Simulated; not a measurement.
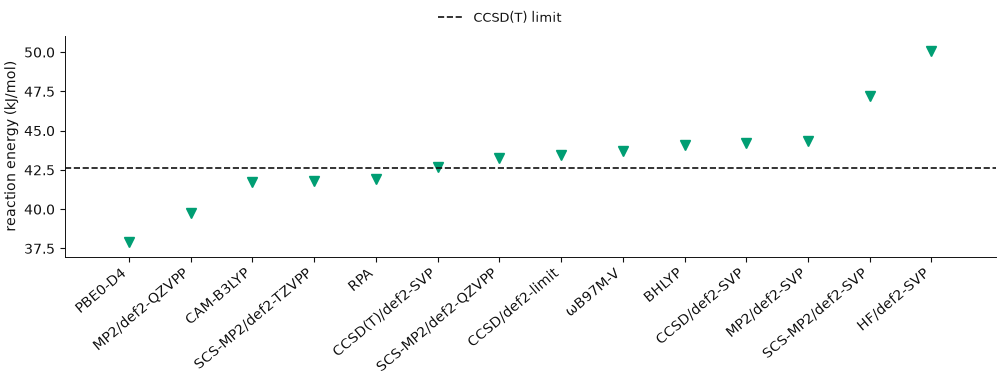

Electronic reaction energy of InBH₃OF (FB[O][InH2]) + CH₅N (CN) → CH₆InN (C[NH][InH2]) + BH₂OF (OBF) (SMILES in brackets) at several levels (functionals in def2-TZVPP unless a basis is named), isolated molecules at PBE0-D4 triple-zeta geometries, minima by their frequencies, no zero-point or thermal terms. The line is frozen-core CCSD(T) at the basis limit (MP2 extrapolated from triple and quadruple zeta, plus CCSD(T) less MP2 in a smaller set). RPA holds a correlation term that converges slowly with the basis, so part of the distance to the limit is basis error. No dispersion term is added to CAM-B3LYP and BHLYP. The distance of MP2/def2-QZVPP, SCS-MP2/def2-TZVPP, CCSD(T)/def2-SVP, SCS-MP2/def2-QZVPP, CCSD/def2-SVP, MP2/def2-SVP, SCS-MP2/def2-SVP and HF/def2-SVP to the limit includes basis error. Core potentials past Kr.

### What range do the values span, the line included?

From 37.9 kJ/mol (PBE0-D4) to 50.1 kJ/mol (HF/def2-SVP).

### Which level comes closest to the line (CCSD(T) limit), and which misses most?

Closest CCSD(T)/def2-SVP (42.7 kJ/mol), against 42.6 kJ/mol; farthest HF/def2-SVP (50.1 kJ/mol).

Caveats: outer-core shells are correlated without core-valence functions, which makes the correlated values less sure; spin-orbit coupling is left out, and with In it can shift these values; one conformer of each flexible molecule.
